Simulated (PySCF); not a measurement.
System: H₂S, SMILES S.

Simulated rotational absorption lines between 10 and 1200 GHz at 20 K: rigid rotor with the equilibrium constants and dipole of one optimised conformer (PBE0-D3(BJ)/def2-SVP, PySCF), commonest isotopes; no centrifugal distortion, hyperfine structure, internal rotation or nuclear-spin weights; lines within 1 MHz of each other are summed.

What are the rotational constants, and what kind of rotor is it?

Answer. Rotational constants A, B, C = 304.1, 265.6, 141.8 GHz; Ray's κ = 0.53, an asymmetric top on the oblate side.

Assign the strongest lines, as J(Ka,Kc).

Answer.
| GHz | upper | lower | type | relative intensity |
| --- | --- | --- | --- | --- |
| 1054.19 | 2(2,1) | 1(1,0) | b | 1.00 |
| 729.51 | 2(1,2) | 1(0,1) | b | 0.92 |
| 445.93 | 1(1,1) | 0(0,0) | b | 0.79 |
| 683.37 | 2(0,2) | 1(1,1) | b | 0.66 |
| 997.13 | 3(1,3) | 2(0,2) | b | 0.39 |
| 988.49 | 3(0,3) | 2(1,2) | b | 0.38 |
| 162.34 | 1(1,0) | 1(0,1) | b | 0.08 |
| 1185.82 | 3(1,2) | 2(2,1) | b | 0.06 |

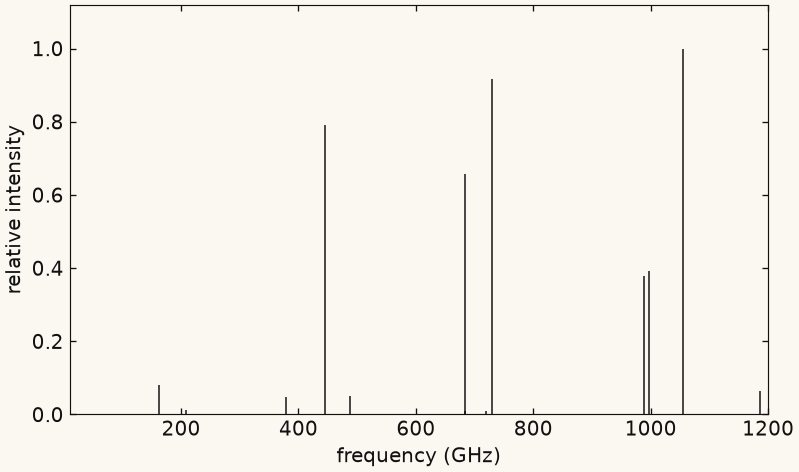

Caveats: coarse grid, loose stop and no frequency check, small forces are noise and the end may be a saddle.

The PBE0-D3(BJ)/def2-SVP geometry optimisation behind this (3 atoms in its input) took 0.8 s of wall time on one thread (processor not recorded).
